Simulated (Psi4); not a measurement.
# MgSiH4O (SMILES [MgH][O][SiH3]): PBE0/def2-SVPD

Aim: the vertical electron affinity of MgSiH4O at PBE0/def2-SVPD, from 2 runs. 

The calculation is run with Psi4 1.11.

3 further runs of the same task are left out: 1 that didn't finish, 2 set aside as unsound or not needed.

### Step 1. Starting point

MgSiH4O has 7 atoms, charge 0, and is taken as a singlet. As SMILES, `[MgH][O][SiH3]`. Geometry: relaxed at PBE0-D4/def2-TZVP.

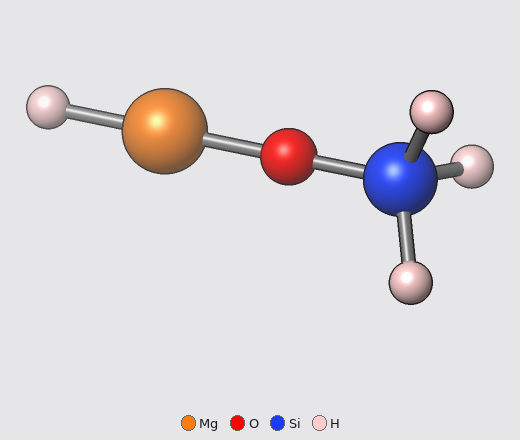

The structure, seen from a chosen angle (magnesium orange, oxygen red, silicon blue, hydrogen pink).

### Step 2. Energy and gradient at PBE0/def2-SVPD

calc.py

```python
import psi4

psi4.set_memory('1600 MB')
psi4.set_num_threads(1)
psi4.set_output_file('output.dat', False)

geom = psi4.geometry("""
Mg    -1.996200    -0.730800    -0.536500
O     -0.357000    -0.142800    -0.102800
Si     1.113900     0.387400     0.285700
H     -3.537300    -1.283600    -0.944300
H      1.836000     0.918800    -0.908200
H      1.049600     1.486200     1.294600
H      1.952200    -0.703400     0.865900
symmetry c1
""")

psi4.set_options({
    'basis': 'def2-SVPD',
    'puream': True,
    'e_convergence': 1e-09,
    'd_convergence': 1e-08,
    'scf_type': 'pk',
    'dft_radial_points': 99,
    'dft_spherical_points': 590,
})

result, w = psi4.gradient('pbe0', return_wfn=True)
psi4.oeprop(w, 'QUADRUPOLE', 'MULLIKEN_CHARGES', 'MAYER_INDICES')
print('gradient / Eh bohr^-1')
print(result.np.round(6))
print(f'energy = {w.energy():.10f} Eh')
for k, v in sorted(psi4.core.scalar_variables().items()):
    print(f'{k:45s} {v:18.10f}')
```

Launch:

```sh
python calc.py
```

output.dat:

```text
[...]
  Running in c1 symmetry.
[...]
  Nuclear repulsion =  122.947131236771739
[...]
  Multiplicity = 1
[...]
  Nalpha       = 19
  Nbeta        = 19
[...]
    Number of basis functions: 100
[...]
   @RKS iter   1:  -566.42242816448811   -4.24425e-01   8.48200e-03 ADIIS/DIIS
[...]
   @RKS iter  11:  -566.73041872682415   -7.95808e-13   1.97644e-09 DIIS
[...]
    Orbital Energies [Eh]
    ---------------------
    Doubly Occupied:
       1A    -66.241911     2A    -46.951674     3A    -19.175184
       4A     -5.326588     5A     -3.665240     6A     -3.663625
       7A     -3.663624     8A     -3.175224     9A     -1.902243
      10A     -1.902243    11A     -1.894987    12A     -0.941415
      13A     -0.528462    14A     -0.410495    15A     -0.372102
      16A     -0.372100    17A     -0.302365    18A     -0.293992
      19A     -0.293988
[...]
  @RKS Final Energy:  -566.73041872682415
   => Energetics <=
    Nuclear Repulsion Energy =            122.9471312367717388
    One-Electron Energy =               -1031.8597385771331574
    Two-Electron Energy =                 377.8889209744573350
    DFT Exchange-Correlation Energy =     -35.7067323609201281
    Empirical Dispersion Energy =           0.0000000000000000
    VV10 Nonlocal Energy =                  0.0000000000000000
    Total Energy =                       -566.7304187268241549
[...]
  -Total Gradient:
     Atom            X                  Y                   Z
    ------   -----------------  -----------------  -----------------
       1        0.004786364423     0.001719974288     0.001266282055
       2        0.012319500038     0.004444265575     0.003254775316
       3       -0.014771278428    -0.005333207935    -0.003917096368
       4        0.000278042254     0.000100833395     0.000072901211
       5       -0.001250771889    -0.000912019507     0.002022482149
       6        0.000081814719    -0.001861791473    -0.001708852282
       7       -0.001442799033     0.001842345940    -0.000990489270
[...]
 Multipole Moments:
 ------------------------------------------------------------------------------------
     Multipole            Electronic (a.u.)      Nuclear  (a.u.)        Total (a.u.)
 ------------------------------------------------------------------------------------
 L = 1.  Multiply by 2.5417464519 to convert [e a0] to [Debye]
 Dipole X            :         -2.8705634            2.3253658           -0.5451976
 Dipole Y            :         -1.0356422            0.8396508           -0.1959914
 Dipole Z            :         -0.7579632            0.6138257           -0.1441375
 Magnitude           :                                                    0.5970164
 L = 2.  Multiply by 1.3450342976 to convert [e a0^2] to [Debye ang]
 Quadrupole XX       :       -330.5584091          301.6013553          -28.9570538
 Quadrupole XY       :       -107.0912387          104.7089651           -2.3822736
[...]
  Mulliken Charges: (a.u.)
   Center  Symbol    Alpha    Beta     Spin     Total
       1    MG     5.42087  5.42087  0.00000  1.15826
       2     O     4.59523  4.59523  0.00000 -1.19047
       3    SI     7.00012  7.00012  0.00000 -0.00025
       4     H     0.55036  0.55036  0.00000 -0.10072
       5     H     0.47781  0.47781  0.00000  0.04438
       6     H     0.47783  0.47783  0.00000  0.04435
       7     H     0.47777  0.47777  0.00000  0.04446
   Total alpha = 19.00000, Total beta = 19.00000, Total charge = -0.00000
  Mayer Bond Indices:
[...]
```

The script printed:

```text
gradient / Eh bohr^-1
[[ 4.7860e-03  1.7200e-03  1.2660e-03]
 [ 1.2320e-02  4.4440e-03  3.2550e-03]
 [-1.4771e-02 -5.3330e-03 -3.9170e-03]
 [ 2.7800e-04  1.0100e-04  7.3000e-05]
 [-1.2510e-03 -9.1200e-04  2.0220e-03]
 [ 8.2000e-05 -1.8620e-03 -1.7090e-03]
 [-1.4430e-03  1.8420e-03 -9.9000e-04]]
energy = -566.7304187268 Eh
CURRENT ENERGY                                   -566.7304187268
CURRENT REFERENCE ENERGY                         -566.7304187268
DD SOLVATION ENERGY                                 0.0000000000
DFT FUNCTIONAL TOTAL ENERGY                      -566.7304187268
DFT TOTAL ENERGY                                 -566.7304187268
DFT VV10 ENERGY                                     0.0000000000
DFT XC ENERGY                                     -35.7067323609
GRID ELECTRONS ALPHA                               18.9999999284
GRID ELECTRONS BETA                                18.9999999284
GRID ELECTRONS TOTAL                               37.9999998568
NUCLEAR REPULSION ENERGY                          122.9471312368
ONE-ELECTRON ENERGY                             -1031.8597385771
PCM POLARIZATION ENERGY                             0.0000000000
PE ENERGY                                           0.0000000000
SCF ITERATION ENERGY                             -566.7304187268
SCF ITERATIONS                                     11.0000000000
SCF TOTAL ENERGY                                 -566.7304187268
TWO-ELECTRON ENERGY                               377.8889209745
XC GRID RADIAL POINTS                              99.0000000000
XC GRID SPHERICAL POINTS                          590.0000000000
XC GRID TOTAL POINTS                           392731.0000000000
```

Wall time 17 s (1 thread of Intel Xeon 6975P-C (Granite Rapids), shared host); peak memory 0.73 GiB.

### Step 3. The doublet anion, same level

input.json

```json
{
 "schema_name": "qcschema_input",
 "schema_version": 1,
 "molecule": {
  "schema_name": "qcschema_molecule",
  "schema_version": 2,
  "symbols": ["Mg", "O", "Si", "H", "H", "H", "H"],
  "geometry": [-3.77227129, -1.38101185, -1.01383807, -0.67463223, -0.26985289, -0.19426385, 2.10496593, 0.7320799, 0.53989475, -6.68452822, -2.42565245, -1.78446838, 3.46953716, 1.73628036, -1.71624927, 1.98345654, 2.80851097, 2.44643944, 3.68912334, -1.32923336, 1.63631385],
  "molecular_charge": -1,
  "molecular_multiplicity": 2,
  "fix_symmetry": "c1"
 },
 "driver": "gradient",
 "model": {
  "method": "pbe0",
  "basis": "def2-SVPD"
 },
 "keywords": {
  "reference": "uks",
  "puream": true,
  "e_convergence": 1e-09,
  "d_convergence": 1e-08,
  "scf_type": "pk",
  "dft_radial_points": 99,
  "dft_spherical_points": 590,
  "maxiter": 200
 }
}
```

Launch:

```sh
psi4 --qcschema input.json -n 1 --memory 1600MB
```

stdout (excerpt; [...] marks lines left out):

```text
[...]
  Running in c1 symmetry.
[...]
  Nuclear repulsion =  122.947131285355056
[...]
  Multiplicity = 2
[...]
  Nalpha       = 20
  Nbeta        = 19
[...]
    Number of basis functions: 100
[...]
   @UKS iter   1:  -566.30283629363510   -3.04833e-01   9.16576e-03 ADIIS/DIIS
[...]
   @UKS iter  13:  -566.72003242352423   -2.71712e-11   9.15379e-09 DIIS
[...]
   @S^2 Observed:                7.515961716E-01
[...]
  @UKS Final Energy:  -566.72003242352423
   => Energetics <=
    Nuclear Repulsion Energy =            122.9471312853550558
    One-Electron Energy =               -1037.9901341306058384
    Two-Electron Energy =                 384.1274549539541567
    DFT Exchange-Correlation Energy =     -35.8044845322275975
    Empirical Dispersion Energy =           0.0000000000000000
    VV10 Nonlocal Energy =                  0.0000000000000000
    Total Energy =                       -566.7200324235242306
[...]
 Multipole Moments:
 ------------------------------------------------------------------------------------
     Multipole            Electronic (a.u.)      Nuclear  (a.u.)        Total (a.u.)
 ------------------------------------------------------------------------------------
 L = 1.  Multiply by 2.5417464519 to convert [e a0] to [Debye]
 Dipole X            :         -0.8564117            2.3253658            1.4689541
 Dipole Y            :         -0.3109144            0.8396508            0.5287364
 Dipole Z            :         -0.2262513            0.6138257            0.3875744
 Magnitude           :                                                    1.6086026
[...]
  -Total Gradient:
     Atom            X                  Y                   Z
    ------   -----------------  -----------------  -----------------
       1        0.005593143757     0.002012045671     0.001471410967
       2       -0.010327304731    -0.003690241954    -0.002730879105
       3        0.004482379533     0.001594668363     0.001171279599
       4        0.014536609816     0.005214690970     0.003849868602
       5       -0.005358795479    -0.002653821944     0.002281425666
       6       -0.003262373684    -0.004154557714    -0.003588767071
       7       -0.005661522753     0.001678060559    -0.002453980673
[...]
```

The result, in JSON:

```text
{
 "driver": "gradient",
 "model": {
  "method": "pbe0",
  "basis": "def2-SVPD"
 },
 "success": true,
 "return_result": [0.005593143757144009, 0.0020120456707253924, 0.0014714109669220002, -0.010327304731227616, -0.0036902419544500298, -0.0027308791048563236, 0.00448237953347233, 0.0015946683630366498, 0.0011712795986496063, 0.01453660981559566, 0.005214690969866482, 0.003849868601538191, -0.005358795479218671, -0.0026538219435316215, 0.0022814256663199334, -0.003262373684088247, -0.004154557713536261, -0.0035887670706608588, -0.005661522752728049, 0.0016780605592248005, -0.002453980672890481],
 "properties": {
  "calcinfo_nbasis": 100,
  "calcinfo_nmo": 100,
  "calcinfo_nalpha": 20,
  "calcinfo_nbeta": 19,
  "calcinfo_natom": 7,
  "nuclear_repulsion_energy": 122.94713128535506,
  "return_energy": -566.7200324235242,
  "return_gradient": [0.005593143757144009, 0.0020120456707253924, 0.0014714109669220002, -0.010327304731227616, -0.0036902419544500298, -0.0027308791048563236, 0.00448237953347233, 0.0015946683630366498, 0.0011712795986496063, 0.01453660981559566, 0.005214690969866482, 0.003849868601538191, -0.005358795479218671, -0.0026538219435316215, 0.0022814256663199334, -0.003262373684088247, -0.004154557713536261, -0.0035887670706608588, -0.005661522752728049, 0.0016780605592248005, -0.002453980672890481],
  "scf_one_electron_energy": -1037.9901341306058,
  "scf_two_electron_energy": 384.12745495395416,
  "scf_xc_energy": -35.8044845322276,
  "scf_dipole_moment": [1.468954147269028, 0.5287364209236478, 0.38757437672655665],
  "scf_total_energy": -566.7200324235242,
  "scf_total_gradient": [0.005593143757144009, 0.0020120456707253924, 0.0014714109669220002, -0.010327304731227616, -0.0036902419544500298, -0.0027308791048563236, 0.00448237953347233, 0.0015946683630366498, 0.0011712795986496063, 0.01453660981559566, 0.005214690969866482, 0.003849868601538191, -0.005358795479218671, -0.0026538219435316215, 0.0022814256663199334, -0.003262373684088247, -0.004154557713536261, -0.0035887670706608588, -0.005661522752728049, 0.0016780605592248005, -0.002453980672890481],
  "scf_iterations": 13
 }
}
```

Wall time 27 s (1 thread of Intel Xeon 6975P-C (Granite Rapids), shared host); peak memory 0.74 GiB.

### Step 4. What came out

Level: PBE0/def2-SVPD.

| quantity | value |
| --- | --- |
| singlet MgSiH4O: total energy | -566.73042 Eh |
| singlet MgSiH4O: dipole moment | 1.52 D |
| singlet MgSiH4O: HOMO energy | -8.00 eV |
| singlet MgSiH4O: LUMO energy | -0.90 eV |
| singlet MgSiH4O: HOMO–LUMO gap | 7.10 eV |
| singlet MgSiH4O: largest force on an atom | 0.832 eV/Å |
| doublet anion: total energy | -566.72003 Eh |
| doublet anion: HOMO energy (highest over α and β) | 1.52 eV |
| doublet anion: LUMO energy (lowest over α and β) | 2.65 eV |
| doublet anion: ⟨S²⟩ | 0.752 |
| doublet anion: largest force on an atom | 0.818 eV/Å |
| vertical electron affinity (to the doublet anion) | -0.283 eV |

**Reading.** The anion lies 0.28 eV (27.3 kJ/mol) above the neutral: the electron isn't bound at this level, and such a value depends on the basis. The largest force (singlet MgSiH4O) is 0.83 eV/Å: the shape isn't a stationary point for this species at this level. Mulliken charges (singlet MgSiH4O) run from -1.19 on O2 to +1.16 on Mg1; in a basis this large or diffuse they mean little. The HOMO (doublet anion) lies at positive energy, 1.52 eV; only total energies tell whether the electron is bound.
